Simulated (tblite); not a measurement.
# Run report: C₅H₁₂AlClO, geometry relaxation (part 1 of 4)

The run: geometry relaxation of C₅H₁₂AlClO. Method and program: GFN2-xTB geometry optimisation, gas phase (tblite 0.8.0).

It belongs to a series of runs on one base structure; here: H on C replaced by CH2Cl.

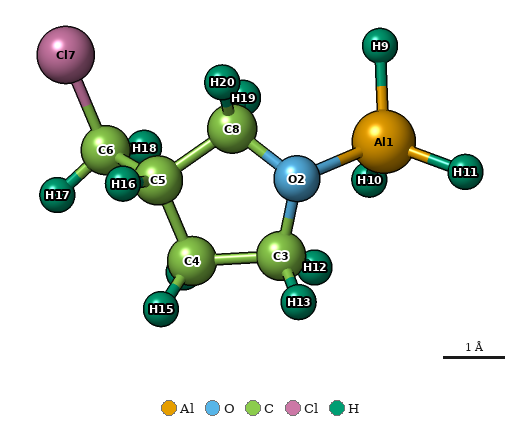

Figure 1. The starting structure (ball-and-stick view, seen on its broad side; atoms are numbered from 1 in the order of the input). Sticks mark near contacts. Bond lengths as drawn: Al–H 1.58 to 1.61 Å, Al–O 1.85 Å, C–C 1.50 to 1.51 Å, C–Cl 1.76 Å, C–H 1.10 to 1.12 Å and C–O 1.37 to 1.38 Å.

Summary

| quantity | value |
| --- | --- |
| outcome | converged |
| total energy | −722.8296 eV |
| hardware | 1 CPU thread, shared host |
| wall time | 2.4 s |
| peak memory | 0.18 GiB |

Input
```
{"job": {"kind": "relax", "xc": "GFN2-xTB", "basis": "xTB"}, "charge": 0, "multiplicity": 1}
Al     2.368700     0.972400    -0.161700
O      1.111400    -0.035500     0.740600
C      0.947700    -1.198400     0.030500
C     -0.533100    -1.389400    -0.216800
C     -1.196800    -0.270400     0.527700
C     -2.218200     0.367500    -0.387800
Cl    -3.002300     1.699700     0.450600
C     -0.062000     0.681300     0.783500
H      2.119500     2.527800     0.083500
H      2.054800     0.680900    -1.713000
H      3.823300     0.510400     0.258400
H      1.422600    -1.090700    -0.961400
H      1.391300    -2.072900     0.544400
H     -0.757700    -1.334800    -1.297900
H     -0.900300    -2.356100     0.169500
H     -1.670900    -0.620200     1.472600
H     -2.950000    -0.402900    -0.711100
H     -1.686100     0.703700    -1.310100
H     -0.036300     1.425700    -0.044200
H     -0.230500     1.212400     1.739400
```

The first line tells a small driver script what to run in tblite; the rest is the geometry in Å.

Run as:
```bash
OMP_NUM_THREADS=1 python <driver script> task.json out
```

Output
```
step      E/eV     max force
  0    -721.76082    2.604
  1    -722.03939    1.935
  2    -722.16197    1.173
  3    -722.25615    0.614
  4    -722.30952    0.508
  5    -722.33625    0.403
  6    -722.35259    0.419
  7    -722.37377    0.402
  8    -722.39295    0.325
  9    -722.40670    0.281
 10    -722.42011    0.316
 11    -722.43816    0.458
 12    -722.45515    0.360
 13    -722.46909    0.313
 14    -722.48107    0.266
 15    -722.49273    0.378
 16    -722.50380    0.286
 17    -722.51401    0.334
 18    -722.52437    0.341
 19    -722.53645    0.437
 20    -722.54926    0.429
 21    -722.56116    0.258
 22    -722.57083    0.300
 23    -722.57959    0.273
 24    -722.59063    0.286
 25    -722.60448    0.267
 26    -722.61863    0.440
 27    -722.62356    0.674
 28    -722.64654    0.463
 29    -722.66031    0.360
 30    -722.67235    0.260
 31    -722.67774    0.190
 32    -722.68121    0.132
 33    -722.68300    0.145
 34    -722.68447    0.114
 35    -722.68571    0.088
 36    -722.68676    0.061
 37    -722.68759    0.078
 38    -722.68871    0.084
 39    -722.68988    0.083
 40    -722.69129    0.100
 41    -722.69291    0.093
 42    -722.69483    0.107
 43    -722.69694    0.117
 44    -722.69917    0.106
 45    -722.70138    0.100
 46    -722.70344    0.096
 47    -722.70523    0.091
 48    -722.70687    0.087
 49    -722.70857    0.089
 50    -722.71048    0.114
 51    -722.71268    0.116
 52    -722.71511    0.118
 53    -722.71749    0.135
 54    -722.71950    0.100
 55    -722.72120    0.101
 56    -722.72299    0.095
 57    -722.72538    0.182
 58    -722.72850    0.245
 59    -722.73177    0.223
 60    -722.73436    0.124
 61    -722.73634    0.094
 62    -722.73806    0.089
 63    -722.73953    0.121
 64    -722.74068    0.092
 65    -722.74144    0.059
 66    -722.74215    0.073
 67    -722.74285    0.071
 68    -722.74392    0.061
 69    -722.74440    0.053
 70    -722.74504    0.058
 71    -722.74560    0.059
 72    -722.74642    0.063
 73    -722.74746    0.070
 74    -722.74861    0.079
 75    -722.74967    0.071
 76    -722.75063    0.068
 77    -722.75151    0.060
 78    -722.75226    0.055
 79    -722.75287    0.051
 80    -722.75348    0.054
 81    -722.75430    0.061
 82    -722.75550    0.082
 83    -722.75708    0.095
 84    -722.75881    0.101
 85    -722.76056    0.086
 86    -722.76235    0.085
 87    -722.76418    0.069
 88    -722.76586    0.082
 89    -722.76715    0.095
 90    -722.76816    0.091
 91    -722.76902    0.079
 92    -722.77038    0.075
 93    -722.77233    0.081
 94    -722.77406    0.093
 95    -722.77515    0.095
 96    -722.77646    0.093
 97    -722.77815    0.101
 98    -722.78004    0.154
 99    -722.78161    0.160
100    -722.78293    0.121
101    -722.78448    0.077
102    -722.78644    0.084
103    -722.78790    0.114
104    -722.78991    0.143
105    -722.79217    0.121
106    -722.79392    0.065
107    -722.79500    0.082
108    -722.79577    0.061
109    -722.79678    0.066
110    -722.79775    0.064
111    -722.79870    0.060
112    -722.79961    0.062
113    -722.80050    0.071
114    -722.80151    0.081
115    -722.80268    0.069
116    -722.80378    0.084
117    -722.80474    0.079
118    -722.80570    0.069
119    -722.80675    0.080
120    -722.80778    0.073
121    -722.80856    0.067
122    -722.80903    0.042
123    -722.80934    0.037
124    -722.80963    0.034
125    -722.80991    0.035
126    -722.81019    0.043
127    -722.81048    0.044
128    -722.81081    0.039
129    -722.81113    0.040
130    -722.81144    0.040
131    -722.81177    0.037
132    -722.81222    0.039
133    -722.81282    0.050
134    -722.81359    0.066
135    -722.81456    0.069
136    -722.81571    0.066
137    -722.81694    0.087
138    -722.81807    0.086
139    -722.81921    0.111
140    -722.82066    0.102
141    -722.82319    0.100
142    -722.82439    0.071
143    -722.82566    0.065
144    -722.82642    0.054
145    -722.82710    0.062
146    -722.82781    0.066
147    -722.82852    0.044
148    -722.82893    0.030
149    -722.82912    0.029
150    -722.82921    0.021
151    -722.82928    0.021
152    -722.82935    0.017
153    -722.82942    0.014
154    -722.82949    0.016
155    -722.82954    0.013
156    -722.82957    0.011
157    -722.82959    0.008
```

Trajectory as extended XYZ (Å, eV, eV/Å), 41 of the 158 frames kept, from step=0 to step=157
```
20
Properties=species:S:1:pos:R:3:forces:R:3 step=0 energy=-721.76082
Al    2.3687    0.9724   -0.1617    1.8070   1.5060  -1.1180
O     1.1114   -0.0355    0.7406    1.3690   0.3380   1.4430
C     0.9477   -1.1984    0.0305    0.1870  -2.0710  -1.1940
C    -0.5331   -1.3894   -0.2168   -0.4520  -1.5050  -0.3690
C    -1.1968   -0.2704    0.5277   -0.8850  -0.0490   0.3020
C    -2.2182    0.3675   -0.3878   -0.1480  -0.6430  -0.8110
Cl   -3.0023    1.6997    0.4506   -0.2570   0.2180  -0.1400
C    -0.0620    0.6813    0.7835   -1.2890   1.7210   0.1300
H     2.1195    2.5278    0.0835   -0.3470  -0.3540   0.3750
H     2.0548    0.6809   -1.7130   -0.3220  -0.1420   0.1750
H     3.8233    0.5104    0.2584   -0.4600  -0.3690   0.2590
H     1.4226   -1.0907   -0.9614    0.3010  -0.2050   0.1860
H     1.3913   -2.0729    0.5444   -0.0210   0.4430   0.0930
H    -0.7577   -1.3348   -1.2979    0.0660  -0.1080   0.4640
H    -0.9003   -2.3561    0.1695    0.2210   0.2060  -0.3440
H    -1.6709   -0.6202    1.4726    0.2340   0.2320  -0.5120
H    -2.9500   -0.4029   -0.7111    0.0110   0.5900   0.3160
H    -1.6861    0.7037   -1.3101   -0.4930   0.2070   0.5970
H    -0.0363    1.4257   -0.0442   -0.0960   0.0880   0.3870
H    -0.2305    1.2124    1.7394    0.5720  -0.1040  -0.2400
20
Properties=species:S:1:pos:R:3:forces:R:3 step=4 energy=-722.30952
Al    2.5064    1.0892   -0.2600   -0.1420  -0.0940  -0.1000
O     1.1351   -0.0410    0.7830   -0.1390   0.0020  -0.4890
C     0.9533   -1.2502    0.0043    0.1210   0.3140   0.2920
C    -0.5421   -1.4400   -0.2206    0.0970   0.0730   0.0510
C    -1.2158   -0.2772    0.5123    0.1360   0.0290   0.0150
C    -2.2374    0.3474   -0.4058   -0.1290   0.1460   0.1160
Cl   -3.0269    1.7105    0.4246   -0.1320   0.0200  -0.0890
C    -0.0862    0.7126    0.7836    0.3220  -0.2280  -0.0480
H     2.0853    2.5161    0.1268   -0.0780   0.2770   0.2310
H     2.0243    0.6711   -1.7042   -0.0450   0.0800  -0.1300
H     3.7986    0.4672    0.2884    0.1620  -0.2160   0.1300
H     1.4641   -1.1171   -0.9581    0.1040  -0.1770   0.1760
H     1.4070   -2.0659    0.5651    0.0700  -0.0090   0.0690
H    -0.7620   -1.3550   -1.2819   -0.0360  -0.1880  -0.0880
H    -0.9004   -2.3922    0.1530    0.0170  -0.1500  -0.0370
H    -1.6676   -0.6069    1.4483   -0.0700  -0.0070   0.0130
H    -2.9891   -0.3762   -0.6982   -0.2850   0.0000  -0.0170
H    -1.7235    0.7346   -1.2838   -0.1480   0.1360  -0.1290
H    -0.0444    1.4578   -0.0240    0.0280   0.0550   0.1190
H    -0.1840    1.2259    1.7441    0.1470  -0.0630  -0.0840
20
Properties=species:S:1:pos:R:3:forces:R:3 step=8 energy=-722.39295
Al    2.5175    1.1058   -0.2866   -0.0530   0.0010   0.2340
O     1.1536   -0.0220    0.7227    0.1580   0.1240  -0.0180
C     0.9670   -1.2464    0.0241   -0.0020  -0.2650  -0.1880
C    -0.5324   -1.4480   -0.2176   -0.0300  -0.0570  -0.0440
C    -1.2124   -0.2752    0.5045   -0.0890  -0.0060  -0.0780
C    -2.2613    0.3572   -0.4031    0.0090  -0.0450  -0.0690
Cl   -3.0628    1.7223    0.4074   -0.0460   0.0230   0.0660
C    -0.0645    0.7008    0.7712   -0.1860   0.1900  -0.0310
H     2.0682    2.5526    0.1804    0.1000  -0.1660   0.0290
H     2.0090    0.6888   -1.7315    0.0290   0.1210  -0.0440
H     3.8092    0.4191    0.3129   -0.1900   0.0210  -0.1050
H     1.4979   -1.1622   -0.9268    0.1020  -0.1620  -0.1230
H     1.4221   -2.0593    0.5927   -0.0450   0.0530   0.2180
H    -0.7623   -1.3964   -1.2846    0.1060  -0.0050   0.0500
H    -0.8879   -2.4153    0.1418    0.0960   0.1110   0.0680
H    -1.6755   -0.6026    1.4415    0.0600   0.0410  -0.0750
H    -3.0388   -0.3571   -0.6904    0.0920   0.0850   0.0840
H    -1.7716    0.7620   -1.2938   -0.1300  -0.0470   0.0130
H    -0.0412    1.4773   -0.0011   -0.0460   0.0860  -0.1060
H    -0.1388    1.2093    1.7331    0.0640  -0.1030   0.1190
20
Properties=species:S:1:pos:R:3:forces:R:3 step=12 energy=-722.45515
Al    2.4974    1.1058   -0.2568    0.0360   0.0090  -0.2920
O     1.1747    0.0108    0.6359   -0.3010  -0.1350  -0.1430
C     0.9856   -1.2732    0.0157    0.0290   0.2760   0.1550
C    -0.5184   -1.4538   -0.2229    0.0900   0.0730  -0.0060
C    -1.2128   -0.2670    0.4795    0.1760   0.0710  -0.0140
C    -2.2818    0.3673   -0.4058   -0.0140   0.0580   0.0580
Cl   -3.1007    1.7330    0.4120    0.1350  -0.0900   0.0710
C    -0.0668    0.7188    0.7494    0.1840  -0.1400  -0.0220
H     2.0826    2.5462    0.2388    0.0610  -0.1120   0.0740
H     2.0089    0.7435   -1.7606    0.0730   0.1230   0.2040
H     3.7729    0.3817    0.3068   -0.0880  -0.0130  -0.0270
H     1.5499   -1.2522   -0.9250   -0.0350  -0.1540   0.0590
H     1.4184   -2.0372    0.6729   -0.1310   0.1190   0.0080
H    -0.7364   -1.4331   -1.2872    0.0100   0.0710  -0.1250
H    -0.8570   -2.4131    0.1573   -0.0730  -0.0190   0.1130
H    -1.6690   -0.5903    1.4195    0.0420   0.0110  -0.0290
H    -3.0682   -0.3332   -0.6657   -0.0570  -0.2000   0.0070
H    -1.8415    0.7757   -1.3121    0.0770   0.0140  -0.0910
H    -0.0544    1.5166   -0.0033   -0.1230   0.0570   0.0970
H    -0.0886    1.1644    1.7484   -0.0900  -0.0190  -0.0950
20
Properties=species:S:1:pos:R:3:forces:R:3 step=16 energy=-722.50380
Al    2.4952    1.1128   -0.2860    0.1270   0.0660   0.0920
O     1.1707    0.0353    0.5463    0.2060   0.1910  -0.0510
C     0.9959   -1.2698    0.0222   -0.0980  -0.1430  -0.0370
C    -0.5024   -1.4535   -0.2339   -0.1180  -0.0200  -0.0340
C    -1.1974   -0.2551    0.4516   -0.1360  -0.0860  -0.0250
C    -2.2975    0.3717   -0.4107    0.0570  -0.1460  -0.0910
Cl   -3.1014    1.7243    0.4354    0.1240  -0.0530   0.0710
C    -0.0561    0.7235    0.7255   -0.1650   0.1090  -0.0030
H     2.1082    2.5148    0.3045    0.0200   0.0110   0.0400
H     2.0222    0.8156   -1.7520   -0.0190   0.0350  -0.2400
H     3.7234    0.3445    0.2937    0.0740  -0.0840  -0.0350
H     1.5842   -1.3565   -0.9045   -0.0690   0.0400   0.1740
H     1.3875   -1.9927    0.7458   -0.0530   0.0370   0.0570
H    -0.7102   -1.4485   -1.3050   -0.0120   0.0140   0.0510
H    -0.8437   -2.4018    0.1859   -0.0500   0.1040  -0.1210
H    -1.6504   -0.5765    1.3932    0.0290  -0.0180   0.0200
H    -3.0892   -0.3466   -0.6386    0.1450  -0.0140   0.0100
H    -1.8886    0.7846   -1.3364    0.0030  -0.0740   0.0630
H    -0.0899    1.5611    0.0174    0.0010   0.0170   0.0720
H    -0.0655    1.1236    1.7424   -0.0660   0.0140  -0.0140
20
Properties=species:S:1:pos:R:3:forces:R:3 step=20 energy=-722.54926
Al    2.5258    1.1336   -0.3109   -0.0320  -0.0430  -0.0560
O     1.1759    0.0923    0.4252   -0.3870  -0.1860   0.0020
C     0.9824   -1.2694    0.0425    0.0780   0.1480   0.1190
C    -0.5044   -1.4483   -0.2513    0.0940  -0.0060   0.0500
C    -1.1962   -0.2566    0.4216    0.1360   0.0710   0.1120
C    -2.3012    0.3484   -0.4255   -0.0500   0.1080   0.1510
Cl   -3.0584    1.6925    0.4809   -0.0270  -0.0190  -0.0420
C    -0.0667    0.7386    0.6984    0.0920  -0.0100   0.0520
H     2.1450    2.4875    0.3886    0.0590   0.0590  -0.0140
H     2.0400    0.9111   -1.8060    0.1350   0.0990  -0.1140
H     3.6997    0.2782    0.2676    0.1310  -0.0430  -0.0810
H     1.6016   -1.4591   -0.8342    0.0900   0.0640  -0.0790
H     1.3312   -1.9286    0.8425   -0.0670   0.0750   0.1580
H    -0.6895   -1.4566   -1.3225   -0.0310   0.0430  -0.0540
H    -0.8559   -2.3753    0.1839   -0.1190  -0.2290  -0.1150
H    -1.6264   -0.5704    1.3741   -0.0770  -0.0560   0.0420
H    -3.0817   -0.3826   -0.6142   -0.0980  -0.0500  -0.1040
H    -1.9278    0.7726   -1.3554    0.0520  -0.0610  -0.0430
H    -0.1327    1.6191    0.0598   -0.0060   0.0660  -0.1210
H    -0.0659    1.0836    1.7319    0.0300  -0.0300   0.1370
20
Properties=species:S:1:pos:R:3:forces:R:3 step=24 energy=-722.59063
Al    2.5383    1.1334   -0.3347    0.0170  -0.0070  -0.0720
O     1.1420    0.1170    0.3501    0.2650   0.1040   0.0290
C     0.9764   -1.2617    0.0703   -0.0810  -0.1220  -0.0550
C    -0.5030   -1.4534   -0.2558   -0.1020  -0.0340  -0.0160
C    -1.1917   -0.2568    0.4236   -0.1800  -0.1180  -0.0250
C    -2.3089    0.3365   -0.4189   -0.0040  -0.1070  -0.0840
Cl   -3.0380    1.6716    0.5048   -0.1630   0.0700  -0.0720
C    -0.0756    0.7555    0.6946   -0.1060  -0.0480   0.0100
H     2.1863    2.4822    0.4348    0.0760  -0.1140  -0.1170
H     2.0876    0.9970   -1.8736    0.1610   0.0720   0.1310
H     3.7170    0.2267    0.2251   -0.0850   0.0700  -0.1460
H     1.6237   -1.5008   -0.7824   -0.0060   0.0280   0.1950
H     1.2780   -1.8643    0.9370   -0.0070   0.1140  -0.0150
H    -0.6804   -1.4461   -1.3338    0.0700   0.1040   0.0770
H    -0.8873   -2.3939    0.1428    0.0850   0.0440  -0.0900
H    -1.6252   -0.5800    1.3740   -0.0050  -0.0060   0.0190
H    -3.0834   -0.4082   -0.6182   -0.0140   0.1140   0.0400
H    -1.9405    0.7442   -1.3640    0.0100  -0.0060   0.1110
H    -0.1596    1.6581    0.0734   -0.0250  -0.1640   0.1380
H    -0.0607    1.0536    1.7482    0.0950   0.0060  -0.0590
20
Properties=species:S:1:pos:R:3:forces:R:3 step=27 energy=-722.62356
Al    2.5468    1.1186   -0.3990    0.3230   0.2250   0.5470
O     1.1224    0.1384    0.2944    0.0350   0.1860  -0.0910
C     0.9561   -1.2535    0.1055   -0.2450   0.0440   0.0530
C    -0.5158   -1.4651   -0.2571    0.0590   0.1790  -0.0660
C    -1.2130   -0.2798    0.4370    0.0300   0.0120   0.0560
C    -2.3235    0.3120   -0.4124   -0.0110   0.0720   0.0990
Cl   -3.0613    1.6652    0.5024   -0.0580  -0.0990  -0.1940
C    -0.0924    0.7471    0.7052   -0.1070  -0.2380  -0.0410
H     2.2574    2.4510    0.4379   -0.0180  -0.1610  -0.1480
H     2.2031    1.1124   -1.9045   -0.1030  -0.0470  -0.3650
H     3.7300    0.1963    0.1296   -0.1520  -0.0110  -0.1230
H     1.6480   -1.5175   -0.6868    0.1380  -0.2780  -0.0680
H     1.2108   -1.7584    1.0335    0.0810  -0.2610   0.1770
H    -0.6584   -1.3913   -1.3347    0.0620   0.0380  -0.0670
H    -0.9159   -2.4319    0.0636    0.2090   0.2160   0.0420
H    -1.6368   -0.6011    1.3884   -0.0550  -0.0540   0.0830
H    -3.1016   -0.4180   -0.6282   -0.0790   0.0110   0.0830
H    -1.9297    0.7050   -1.3479   -0.0070   0.1340  -0.0230
H    -0.1969    1.6542    0.1106   -0.1120   0.0860   0.0150
H    -0.0346    1.0270    1.7596    0.0110  -0.0540   0.0310
```

Hardware: one thread of Arm Neoverse N1. The machine was shared with other jobs.
